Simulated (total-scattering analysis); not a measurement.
# Partial pair functions of liquid Ni₀.₅₆Cu₀.₄₄

Liquid Ni₀.₅₆Cu₀.₄₄ at 1940 K, in a periodic box of 500 atoms; classical molecular dynamics, EAM Cu-Ni potential (Onat and Durukanoglu, J. Phys.: Condens. Matter 26, 035404 (2014)). The density is 7.52 g/cm³. All curves are averages over 5.2 ps.

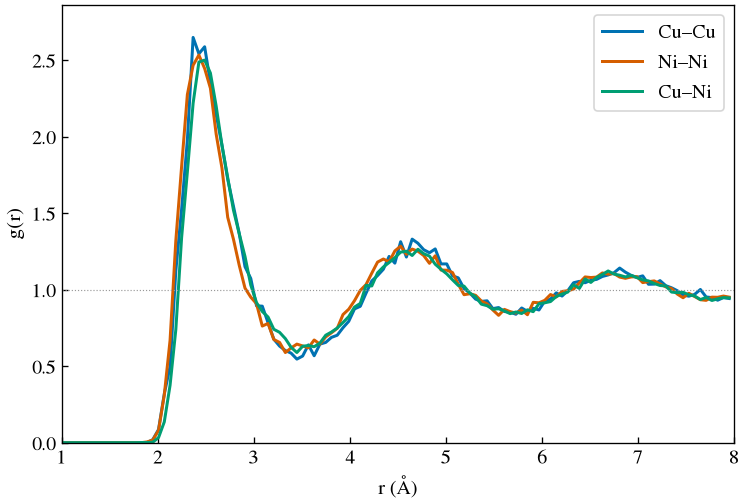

The Cu–Cu curve has its first peak at 2.38 Å and its first minimum at 3.48 Å. Counting up to there gives 5.62 Cu atoms around each Cu. g(r) doesn't fall to zero there (it stays at 0.57), so the count depends somewhat on where the shell is taken to end. Far out g(r) tends to 1, the average density: there is no long-range order. Where g is still large at the end of a shell, the count depends much on where that end is set.

| pair a–b | first peak (Å) | end of the first shell (Å) | g there | b around a | a around b |
| --- | --- | --- | --- | --- | --- |
| Cu–Cu | 2.38 | 3.48 | 0.57 | 5.62 | 5.62 |
| Ni–Ni | 2.45 | 3.40 | 0.63 | 6.76 | 6.76 |
| Cu–Ni | 2.50 | 3.48 | 0.62 | 7.16 | 5.54 |

Values given without a source come from calculations.

The run (LAMMPS, dynamics of 29500 steps in all, Cu109Ni141, 500 atoms) took 21 s on 1 thread of AMD EPYC 9R45 (Zen 5), shared host.
